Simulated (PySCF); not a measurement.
# Excited-state calculation, with input and output: C2H7BrOSi2

- system: C2H7BrOSi2
- method: TDA KT3/6-31G, vertical, gas phase, core orbitals frozen in the response (PySCF 2.14.0)

The run did not end well. The geometry comes from this level: GFN2-xTB. It belongs to a series of runs on one base structure; here: KT3/6-31G; 6 states, TDA; guess huckel.

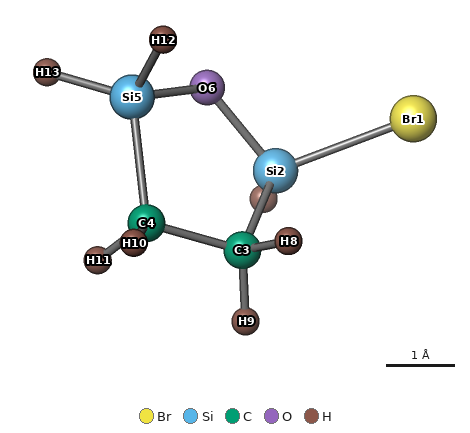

Fig. 1: The structure (ball-and-stick view, seen at a tilt; atoms are numbered from 1 in the order of the input).

Input:
```
{"job": {"kind": "uv", "xc": "KT3", "basis": "6-31G", "nstates": 6, "ntriplets": 0, "tda": true, "scf": {"guess": "huckel"}}, "charge": 0, "multiplicity": 1}
Br    -0.556891     3.157801     0.942129
Si     0.055207     1.055416     1.147927
C     -1.181145    -0.121188     0.313904
C     -0.347651    -1.137426    -0.483930
Si     1.273869    -0.279617    -1.018533
O      1.344554     0.841214     0.184957
H      0.464285     0.812456     2.516414
H     -1.816001     0.445443    -0.373103
H     -1.852820    -0.623583     1.010483
H     -0.927760    -1.547424    -1.310505
H     -0.100015    -1.981987     0.164379
H      1.166316     0.460485    -2.268855
H      2.473665    -1.081103    -0.842994
```

The first line tells a small driver script what to run in PySCF; the rest is the geometry in Å.

Command:
```bash
OMP_NUM_THREADS=1 python <driver script> task.json out
```

What the program printed:
```
final grid: 108160 points
cycle   1  E = -3316.8848948679  dE =  5.728e+00  |g| = 5.025e+00  |ddm| = 1.115e+01
cycle   2  E = -3284.2952424691  dE =  3.259e+01  |g| = 5.501e+00  |ddm| = 2.975e+01
cycle   3  E = -3283.9570429209  dE =  3.382e-01  |g| = 9.237e+00  |ddm| = 3.533e+01
cycle   4  E = -3294.9671783433  dE = -1.101e+01  |g| = 7.378e+00  |ddm| = 7.960e+00
cycle   5  E = -3296.1846506057  dE = -1.217e+00  |g| = 7.201e+00  |ddm| = 1.028e+00
cycle   6  E = -3296.7912021128  dE = -6.066e-01  |g| = 7.155e+00  |ddm| = 5.288e-01
cycle   7  E = -3297.1714484813  dE = -3.802e-01  |g| = 7.137e+00  |ddm| = 4.331e-01
cycle   8  E = -3298.0300119611  dE = -8.586e-01  |g| = 7.129e+00  |ddm| = 9.344e-01
cycle   9  E = -3298.0365782716  dE = -6.566e-03  |g| = 7.134e+00  |ddm| = 6.815e-02
cycle  10  E = -3297.4444405027  dE =  5.921e-01  |g| = 7.786e+00  |ddm| = 1.902e+01
[... 60 cycles left out ...]
cycle  71  E = -3279.3828973381  dE =  2.432e-01  |g| = 7.926e+00  |ddm| = 7.017e+00
cycle  72  E = -3279.8221180463  dE = -4.392e-01  |g| = 8.043e+00  |ddm| = 7.259e+00
cycle  73  E = -3279.7840207012  dE =  3.810e-02  |g| = 8.100e+00  |ddm| = 1.254e+00
cycle  74  E = -3265.0064812618  dE =  1.478e+01  |g| = 5.958e+00  |ddm| = 7.094e+01
cycle  75  E = -3279.6206301360  dE = -1.461e+01  |g| = 8.006e+00  |ddm| = 7.091e+01
cycle  76  E = -3280.5282876331  dE = -9.077e-01  |g| = 8.032e+00  |ddm| = 5.241e+00
cycle  77  E = -3278.6407142803  dE =  1.888e+00  |g| = 8.124e+00  |ddm| = 7.726e+00
cycle  78  E = -3280.1884987241  dE = -1.548e+00  |g| = 7.991e+00  |ddm| = 7.854e+00
cycle  79  E = -3279.6038578590  dE =  5.846e-01  |g| = 7.965e+00  |ddm| = 1.368e+00
cycle  80  E = -3278.7701424663  dE =  8.337e-01  |g| = 7.965e+00  |ddm| = 4.991e+00
SCF not converged, last energy = -3278.7701424663
```

Outcome:

| quantity | value |
| --- | --- |
| outcome | not converged |
| total energy | −3278.770142 hartree |
| HOMO | −11.46 eV |
| LUMO | −10.67 eV |
| dipole moment | 232.40 D |
| hardware | 1 CPU thread, shared host |
| wall time | 72 s |
| peak memory | 0.47 GiB |

Diagnosis:

Settings chosen away from the usual ones: KT3/6-31G; 6 states, TDA; guess huckel. The run did not converge. At least one of its steps failed, so the values that rest on that step are not results. Spin–orbit coupling is left out, which matters for the heavy atoms.

Hardware used: one thread of Arm Neoverse V1. The machine was shared with other jobs.
